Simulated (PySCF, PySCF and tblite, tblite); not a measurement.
# C3H4BNO2: conformers and averaged spectra

Aim: find the conformers of C3H4BNO2 (`N#CB1OCCO1`), weigh them, and average their properties.

Programs: PySCF 2.14.0 with density-fitted response routines of our own, and tblite 0.8.0. All values are computed, except where a source is named. Atoms count from 0 throughout.

## 1. The molecule as given

11 atoms, charge 0, multiplicity 1; geometry from: UFF geometry.

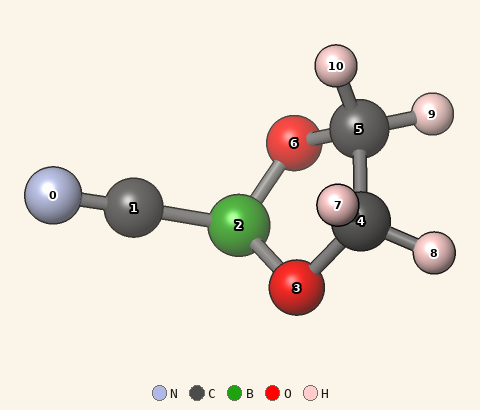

The starting geometry (nitrogen light blue, carbon dark grey, boron green, oxygen red, hydrogen pink), atoms numbered.

## 2. GFN2-xTB relaxation, conformer 1

The job: settings as JSON, then the geometry in Å.

```
{"job": {"xc": "GFN2-xTB", "basis": "xTB", "kind": "relax"}, "charge": 0, "multiplicity": 1}
N      3.301300     0.484900    -0.624100
C      2.321600     0.102200    -0.130000
B      1.051600    -0.423600     0.550800
O      0.235500    -1.372700    -0.193000
C     -0.893300    -0.607100    -0.472100
C     -0.900700     0.612500     0.456000
O      0.231400     0.533300     1.282500
H     -0.854600    -0.278200    -1.540300
H     -1.801900    -1.219700    -0.320200
H     -1.816400     0.612200     1.091700
H     -0.869100     1.558800    -0.127100
```

Run with:

```bash
$ OMP_NUM_THREADS=1 python ens_run.py task.json out
```

One launch serves the whole session.

Output:

```text
step      E/eV     max force
  0    -564.12025    2.564
  1    -564.28305    6.500
  2    -564.40138    2.360
  3    -564.56139    1.510
  4    -564.63211    1.015
  5    -564.74815    0.593
  6    -564.79062    0.527
  7    -564.81899    0.543
  8    -564.86190    0.772
  9    -564.90856    0.910
 10    -564.95472    0.632
 11    -564.99698    0.725
 12    -565.03554    0.736
 13    -565.07849    0.624
 14    -565.13286    0.559
 15    -565.20170    1.293
 16    -565.25416    1.734
 17    -565.30947    0.862
 18    -565.27504    5.068
 19    -565.39151    0.838
 20    -565.41131    0.429
 21    -565.42006    2.263
 22    -565.43611    0.837
 23    -565.44630    0.333
 24    -565.45914    0.261
 25    -565.46196    0.378
 26    -565.46468    0.275
 27    -565.46833    0.296
 28    -565.47220    0.161
 29    -565.47514    0.275
 30    -565.47721    0.130
 31    -565.47836    0.168
 32    -565.47914    0.119
 33    -565.47942    0.077
 34    -565.47955    0.052
 35    -565.47965    0.032
 36    -565.47965    0.032
 37    -565.47968    0.067
 38    -565.47974    0.029
 39    -565.47977    0.018
 40    -565.47983    0.016
 41    -565.47984    0.013
 42    -565.47985    0.009
 43    -565.47986    0.007
 44    -565.47986    0.005
 45    -565.47987    0.004
 46    -565.47987    0.005
 47    -565.47987    0.005
 48    -565.47987    0.007
 49    -565.47988    0.005
 50    -565.47988    0.004
```

The energy fell by 1.360 eV, and the atoms moved 0.58 Å (root mean square).

## 3. DFT optimisation, start 1: PBE0-D3(BJ)/def2-SVP

The job: settings as JSON, then the geometry in Å.

```
{"job": {"kind": "geom", "xc": "PBE0", "basis": "def2-SVP", "d3": "d3bj", "grid": 1, "maxiter": 40}, "charge": 0, "multiplicity": 1}
N      3.755627    -0.065866     0.097782
C      2.611361    -0.048013     0.069987
B      1.077408    -0.021530     0.029753
O      0.334102    -0.907669    -0.683398
C     -1.033428    -0.594030    -0.503759
C     -1.036894     0.632738     0.441632
O      0.329074     0.892457     0.701254
H     -1.472925    -0.373485    -1.480726
H     -1.537712    -1.461256    -0.068139
H     -1.541365     0.430023     1.390641
H     -1.479824     1.519302    -0.020990
```

Output:

```text
step      E/eV     max force
  0     -9420.77603   1.7319
  1     -9420.80240   0.1335
  2     -9420.80289   0.0198
```

Wall time 24 s (1 thread of Arm Neoverse N1, shared host); peak memory 0.49 GiB.

The energy fell by 0.027 eV, and the atoms moved 0.02 Å (root mean square).

## 4. Shieldings, conformer 1: PBE0/pcSseg-1 in chloroform

The job: settings as JSON, then the geometry in Å.

```
{"job": {"xc": "PBE0", "basis": "pcSseg-1", "solvent": "chloroform", "kind": "nmr", "pop": true}, "charge": 0, "multiplicity": 1}
N      3.771548    -0.072188     0.104113
C      2.614348    -0.048103     0.070194
B      1.068243    -0.017928     0.026040
O      0.345529    -0.895497    -0.708094
C     -1.030051    -0.592605    -0.502480
C     -1.033786     0.631420     0.440453
O      0.338665     0.887108     0.719028
H     -1.501640    -0.384001    -1.474820
H     -1.527523    -1.470064    -0.061195
H     -1.562982     0.439573     1.386235
H     -1.476926     1.524956    -0.025437
```

Output:

```text
coarse grid: 10064 points
cycle   1  E = -346.2688345921  dE =  1.094e+00  |g| = 7.531e-01  |ddm| = 2.994e+00
cycle   2  E = -346.1189305321  dE =  1.499e-01  |g| = 1.178e+00  |ddm| = 1.026e+00
cycle   3  E = -346.3656425046  dE = -2.467e-01  |g| = 1.590e-01  |ddm| = 6.441e-01
cycle   4  E = -346.3695087095  dE = -3.866e-03  |g| = 8.742e-02  |ddm| = 1.233e-01
cycle   5  E = -346.3710920880  dE = -1.583e-03  |g| = 8.175e-03  |ddm| = 4.646e-02
cycle   6  E = -346.3711062259  dE = -1.414e-05  |g| = 1.673e-03  |ddm| = 6.992e-03
cycle   7  E = -346.3711068735  dE = -6.476e-07  |g| = 2.489e-04  |ddm| = 1.384e-03
final grid: 99728 points
cycle   8  E = -346.4322169478  dE = -2.185e-05  |g| = 1.177e-02  |ddm| = 1.993e-02
cycle   9  E = -346.4321887097  dE =  2.824e-05  |g| = 1.743e-02  |ddm| = 1.469e-02
cycle  10  E = -346.4322414723  dE = -5.276e-05  |g| = 1.344e-03  |ddm| = 8.937e-03
cycle  11  E = -346.4322418231  dE = -3.508e-07  |g| = 5.500e-04  |ddm| = 9.708e-04
cycle  12  E = -346.4322418827  dE = -5.953e-08  |g| = 1.242e-04  |ddm| = 3.331e-04
cycle  13  E = -346.4322418857  dE = -3.074e-09  |g| = 2.805e-05  |ddm| = 8.673e-05
cycle  14  E = -346.4322418859  dE = -1.925e-10  |g| = 5.729e-06  |ddm| = 2.503e-05
converged SCF energy = -346.4322418859

GIAO shielding tensors (ppm)
atom      isotropic    diamagn.    paramagn.     s11        s22        s33       span
  0 N      -74.545     338.141    -412.686   -270.738   -252.458    299.561    570.300
  1 C       58.721     260.586    -201.865    -58.118    -53.891    288.172    346.290
  2 B       80.308     197.845    -117.538     65.584     83.951     91.389     25.805
  3 O      189.152     392.785    -203.633     34.333    262.687    270.436    236.103
  4 C      114.948     246.488    -131.540     78.240    100.392    166.212     87.972
  5 C      114.949     246.481    -131.532     78.202    100.399    166.248     88.046
  6 O      189.204     392.782    -203.578     34.396    262.659    270.558    236.161
  7 H       26.739      28.256      -1.517     23.088     25.188     31.940      8.852
  8 H       26.751      28.315      -1.564     22.997     25.212     32.044      9.047
  9 H       26.740      28.265      -1.525     23.088     25.189     31.943      8.855
 10 H       26.753      28.309      -1.556     22.996     25.217     32.045      9.049
```

Wall time 23 s (1 thread of Arm Neoverse N1, shared host); peak memory 0.73 GiB.

This run: HOMO -8.49 eV, LUMO -1.23 eV; dipole 6.91 D.

## 5. Single-point energy, conformer 1: B3LYP/def2-TZVP in chloroform

Changed since step 4:

```diff
@@ -1,2 +1,2 @@
-{"job": {"xc": "PBE0", "basis": "pcSseg-1", "solvent": "chloroform", "kind": "nmr", "pop": true}, "charge": 0, "multiplicity": 1}
+{"job": {"xc": "B3LYP", "basis": "def2-TZVP", "solvent": "chloroform", "kind": "sp"}, "charge": 0, "multiplicity": 1}
 N      3.771548    -0.072188     0.104113
```

Output:

```text
coarse grid: 10064 points
cycle   1  E = -346.8745243192  dE =  1.066e+00  |g| = 8.792e-01  |ddm| = 2.777e+00
cycle   2  E = -346.6087609841  dE =  2.658e-01  |g| = 1.491e+00  |ddm| = 1.377e+00
cycle   3  E = -347.0005415015  dE = -3.918e-01  |g| = 1.874e-01  |ddm| = 9.316e-01
cycle   4  E = -347.0048490344  dE = -4.308e-03  |g| = 1.253e-01  |ddm| = 1.459e-01
cycle   5  E = -347.0080765795  dE = -3.228e-03  |g| = 1.569e-02  |ddm| = 7.376e-02
cycle   6  E = -347.0081292795  dE = -5.270e-05  |g| = 2.769e-03  |ddm| = 1.461e-02
cycle   7  E = -347.0081309129  dE = -1.633e-06  |g| = 4.658e-04  |ddm| = 2.404e-03
final grid: 99728 points
cycle   8  E = -347.0059801653  dE = -7.672e-05  |g| = 5.552e-03  |ddm| = 5.645e-02
cycle   9  E = -347.0059758838  dE =  4.281e-06  |g| = 7.258e-03  |ddm| = 7.571e-03
cycle  10  E = -347.0059862283  dE = -1.034e-05  |g| = 1.335e-03  |ddm| = 4.259e-03
cycle  11  E = -347.0059864975  dE = -2.692e-07  |g| = 6.054e-04  |ddm| = 9.305e-04
cycle  12  E = -347.0059865632  dE = -6.571e-08  |g| = 2.546e-04  |ddm| = 4.253e-04
cycle  13  E = -347.0059865754  dE = -1.219e-08  |g| = 4.648e-05  |ddm| = 1.578e-04
cycle  14  E = -347.0059865758  dE = -4.336e-10  |g| = 9.767e-06  |ddm| = 3.595e-05
converged SCF energy = -347.0059865758
```

It took 24 s on 1 thread of Arm Neoverse N1, shared host; peak memory 0.91 GiB.

Key values: HOMO -8.24 eV, LUMO -1.49 eV; dipole 6.79 D.

## 6. Couplings, conformer 1: B3LYP/pcJ-1

Changed since step 5:

```diff
@@ -1,2 +1,2 @@
-{"job": {"xc": "B3LYP", "basis": "def2-TZVP", "solvent": "chloroform", "kind": "sp"}, "charge": 0, "multiplicity": 1}
+{"job": {"xc": "B3LYP", "basis": "pcJ-1", "kind": "j"}, "charge": 0, "multiplicity": 1}
 N      3.771548    -0.072188     0.104113
```

Output:

```text
coarse grid: 10064 points
cycle   1  E = -346.6634336654  dE =  1.049e+00  |g| = 8.685e-01  |ddm| = 2.895e+00
cycle   2  E = -346.3979886792  dE =  2.654e-01  |g| = 1.485e+00  |ddm| = 1.311e+00
cycle   3  E = -346.7825808953  dE = -3.846e-01  |g| = 2.448e-01  |ddm| = 8.588e-01
cycle   4  E = -346.7914115433  dE = -8.831e-03  |g| = 1.352e-01  |ddm| = 1.884e-01
cycle   5  E = -346.7951922843  dE = -3.781e-03  |g| = 1.492e-02  |ddm| = 7.497e-02
cycle   6  E = -346.7952386853  dE = -4.640e-05  |g| = 3.196e-03  |ddm| = 1.196e-02
cycle   7  E = -346.7952407110  dE = -2.026e-06  |g| = 7.770e-04  |ddm| = 2.415e-03
final grid: 99728 points
cycle   8  E = -346.8695149510  dE = -1.539e-04  |g| = 6.356e-03  |ddm| = 1.551e-02
cycle   9  E = -346.8695066313  dE =  8.320e-06  |g| = 8.827e-03  |ddm| = 8.388e-03
cycle  10  E = -346.8695209368  dE = -1.431e-05  |g| = 2.434e-03  |ddm| = 5.609e-03
cycle  11  E = -346.8695218982  dE = -9.615e-07  |g| = 1.185e-03  |ddm| = 1.764e-03
cycle  12  E = -346.8695221744  dE = -2.762e-07  |g| = 3.224e-04  |ddm| = 6.816e-04
cycle  13  E = -346.8695221929  dE = -1.847e-08  |g| = 3.476e-05  |ddm| = 1.832e-04
cycle  14  E = -346.8695221931  dE = -2.503e-10  |g| = 9.856e-06  |ddm| = 3.161e-05
converged SCF energy = -346.8695221931

Indirect spin-spin couplings (Hz)
  i      j    bonds     total        FC       PSO       DSO        SD
  0 N    1 C    1    -19.161   -13.511     1.088     0.011    -6.749
  0 N    2 B    2     -2.661    -1.135    -1.166     0.053    -0.413
  0 N    3 O    3      0.591     0.379     0.060    -0.015     0.167
  0 N    6 O    3      0.591     0.379     0.061    -0.015     0.167
  1 C    2 B    1    134.208   134.642    -1.182     0.399     0.349
  1 C    3 O    2    -15.912   -15.881    -0.008    -0.023         -
  1 C    4 C    3      3.380     3.358     0.084    -0.062         -
  1 C    5 C    3      3.378     3.356     0.084    -0.062         -
  1 C    6 O    2    -15.904   -15.873    -0.008    -0.023         -
  1 C    7 H    4     -0.531    -0.543     0.256    -0.245         -
  1 C    8 H    4     -0.530    -0.541     0.248    -0.236         -
  1 C    9 H    4     -0.533    -0.544     0.255    -0.244         -
  1 C   10 H    4     -0.527    -0.538     0.249    -0.238         -
  2 B    3 O    1     -7.044   -12.492     5.960    -0.181    -0.331
  2 B    4 C    2      1.856     1.978    -0.110     0.001    -0.012
  2 B    5 C    2      1.853     1.975    -0.110     0.001    -0.012
  2 B    6 O    1     -7.028   -12.476     5.960    -0.181    -0.331
  2 B    7 H    3      2.253     2.436     0.397    -0.544    -0.037
  2 B    8 H    3      1.892     2.082     0.363    -0.514    -0.039
  2 B    9 H    3      2.242     2.426     0.396    -0.542    -0.037
  2 B   10 H    3      1.901     2.091     0.365    -0.516    -0.039
  3 O    4 C    1     20.458    21.639    -1.053    -0.128         -
  3 O    5 C    2      0.144    -0.414     0.555     0.003         -
  3 O    7 H    2     -7.234    -6.709    -0.603     0.079         -
  3 O    8 H    2     -7.031    -6.504    -0.605     0.078         -
  3 O    9 H    3     -0.252    -0.356    -0.125     0.229         -
  3 O   10 H    3     -0.144    -0.238    -0.124     0.218         -
  4 C    5 C    1     32.848    32.889    -0.292     0.251         -
  4 C    6 O    2      0.149    -0.408     0.554     0.003         -
  4 C    7 H    1    155.974   155.145    -0.109     0.939         -
  4 C    8 H    1    155.507   154.670    -0.104     0.941         -
  4 C    9 H    2      0.375     0.476    -0.006    -0.095         -
  4 C   10 H    2      0.109     0.218    -0.015    -0.093         -
  5 C    6 O    1     20.468    21.649    -1.054    -0.128         -
  5 C    7 H    2      0.401     0.502    -0.006    -0.095         -
  5 C    8 H    2      0.102     0.210    -0.016    -0.093         -
  5 C    9 H    1    155.965   155.136    -0.109     0.939         -
  5 C   10 H    1    155.492   154.655    -0.104     0.941         -
  6 O    7 H    3     -0.257    -0.362    -0.124     0.229         -
  6 O    8 H    3     -0.139    -0.232    -0.125     0.218         -
  6 O    9 H    2     -7.227    -6.702    -0.604     0.079         -
  6 O   10 H    2     -7.047    -6.521    -0.604     0.078         -
  7 H    8 H    2    -10.747   -10.781     2.174    -2.140         -
  7 H    9 H    3      7.865     8.008     1.884    -2.027         -
  7 H   10 H    3     11.722    11.765    -0.427     0.385         -
  8 H    9 H    3     11.747    11.790    -0.429     0.387         -
  8 H   10 H    3      8.980     9.126     1.959    -2.105         -
  9 H   10 H    2    -10.753   -10.787     2.175    -2.141         -
```

It took 53 s on 1 thread of Arm Neoverse N1, shared host; peak memory 0.98 GiB.

Key values: HOMO -8.56 eV, LUMO -1.33 eV; dipole 5.91 D.

## 7. The ensemble: properties at PBE0/pcSseg-1 in chloroform

The job: settings as JSON, then the geometry in Å.

```
{"job": {"study": "conf", "smiles": "N#CB1OCCO1", "search": {"seed": 9370, "n_embed": 90, "ff_keep": 14, "window": 3.0, "nmax": 8, "temps": [200, 250, 298.15, 350, 400], "t_ref": 298.15, "order": 0.002, "geom": true}, "level": {"nmr": {"xc": "PBE0", "basis": "pcSseg-1", "solvent": "chloroform"}, "sp": {"xc": "B3LYP", "basis": "def2-TZVP", "solvent": "chloroform"}, "j": {"xc": "B3LYP", "basis": "pcJ-1", "top": 4}}, "kind": "conf"}, "charge": 0, "multiplicity": 1}
N      3.771548    -0.072188     0.104113
C      2.614348    -0.048103     0.070194
B      1.068243    -0.017928     0.026040
O      0.345529    -0.895497    -0.708094
C     -1.030051    -0.592605    -0.502480
C     -1.033786     0.631420     0.440453
O      0.338665     0.887108     0.719028
H     -1.501640    -0.384001    -1.474820
H     -1.527523    -1.470064    -0.061195
H     -1.562982     0.439573     1.386235
H     -1.476926     1.524956    -0.025437
```

Output:

```text
conformer  sym    E(xTB)   E(DFT)   G(298.15 K)  weight  dipole/D
    1     C2v     0.000    0.000    0.000   1.0000    6.793

mean shielding (ppm) by class
class atoms           200 K      250 K   298.15 K      350 K      400 K
  0 N  0            -74.545    -74.545    -74.545    -74.545    -74.545
  1 C  1             58.721     58.721     58.721     58.721     58.721
  2 B  2             80.308     80.308     80.308     80.308     80.308
  3 O  3,6          189.178    189.178    189.178    189.178    189.178
  4 C  4,5          114.949    114.949    114.949    114.949    114.949
  5 H  7,8,9         26.746     26.746     26.746     26.746     26.746
```

Run time: 1.7 min. Hardware: 1 thread of Arm Neoverse N1, shared host. This counts the runs that the step sums up.

The search (ETKDG and KDG, UFF, GFN2-xTB) embedded 90 structures, kept 1 distinct ones after the force field and 1 after xTB; 1 was carried on (window 3.0 kcal/mol at the search's own energies). Energies: B3LYP/def2-TZVP in chloroform with D3(BJ).

The conformers at 298 K:

```tsv
no.	group	mirror pair	ΔE xTB	ΔE DFT	ΔG	weight (%)	μ (D)	A, B, C (GHz)
1	C2v	no	0.00	0.00	0.00	100.0	6.79	7.77, 1.83, 1.51
```

Energies in kcal/mol. ΔG holds xTB vibrations and rotation, symmetry numbers and mirror pairs.

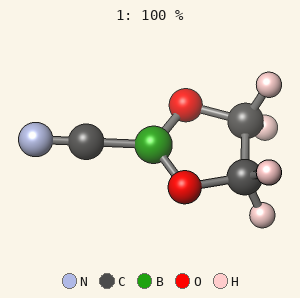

The one conformer.

Shifts against references run at the same level (¹¹B BF3·OEt2 101.2, ¹H TMS 31.25, ¹³C TMS 185.2, ¹⁵N NH3 267.8, ¹⁷O H2O 341.0 ppm of shielding), by class of atoms, at 298 K:

```tsv
atoms	environment	average
C1	nitrile carbon	126.4
C4, C5	sp3 CH2 bonded to O	70.2
H7, H8, H9, H10	hydrogen on an sp3 CH2 bonded to O	4.50
N0	nitrile nitrogen	342.3
B2	boron bonded to C, 2 O, in a 5-membered ring	20.9
O3, O6	oxygen bonded to C, B, in a 5-membered ring	151.8
```

Couplings (Hz, B3LYP/pcJ-1; one pair named for each class), from conformers that hold 100 % of the weight:

```tsv
pair	bonds	average
C4–H7	1	155.7
C1–B2	1	134.2
C4–C5	1	32.9
O3–C4	1	20.5
N0–C1	1	-19.2
B2–O3	1	-7.0
C1–O3	2	-15.9
H7–H8	2	-10.8
O3–H7	2	-7.1
N0–B2	2	-2.7
B2–C4	2	1.9
H7–H10	3	11.7
H7–H9	3	8.4
B2–H7	3	2.1
N0–O3	3	0.6
C1–H7	4	-0.5
```

## 8. What came out

| quantity | value |
| --- | --- |
| conformers | 1; the first in weight is no. 1 (C2v), 100 % at 298 K |
| root-mean-square dipole | 6.79 D |
| averaged ¹³C shifts (PBE0/pcSseg-1 in chloroform) | 126.4, 70.2 ppm |
| averaged ¹H shifts (PBE0/pcSseg-1 in chloroform) | 4.50 ppm |

In words: The search found one conformer in the window, so the averages are its own values.
